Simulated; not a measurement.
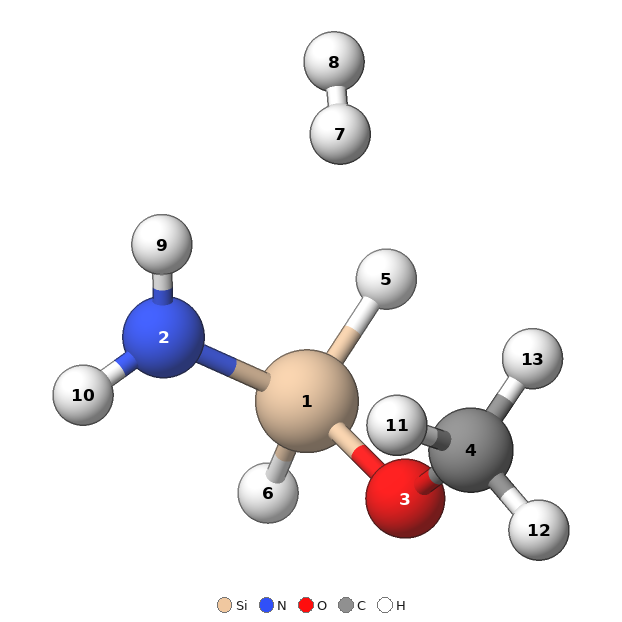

Numbered structure. Computed geometry: PBE0-D4/def2-TZVP optimisation. No frequency run is at hand to confirm it as a minimum.

> What is the geometry at C4?

C4 has 4 neighbours (O3 at 1.41, H11 at 1.10, H12 at 1.09, H13 at 1.10 Å); the arrangement is tetrahedral.

> What is the geometry at O3?

O3 has 2 neighbours (Si1 at 1.65, C4 at 1.41 Å); the arrangement is bent.

> Describe the coordination of atom 1.

Si1 has 4 neighbours (N2 at 1.71, O3 at 1.65, H5 at 1.49, H6 at 1.48 Å); the arrangement is tetrahedral.

> What is the dihedral angle N2–Si1–O3–C4?

63° in size, that is gauche.

The PBE0-D4/def2-TZVP run behind this (13 atoms in its input) took 2.5 min on 4 threads of Arm Neoverse V1. The host was shared, so the time is rough. The program was a development build.
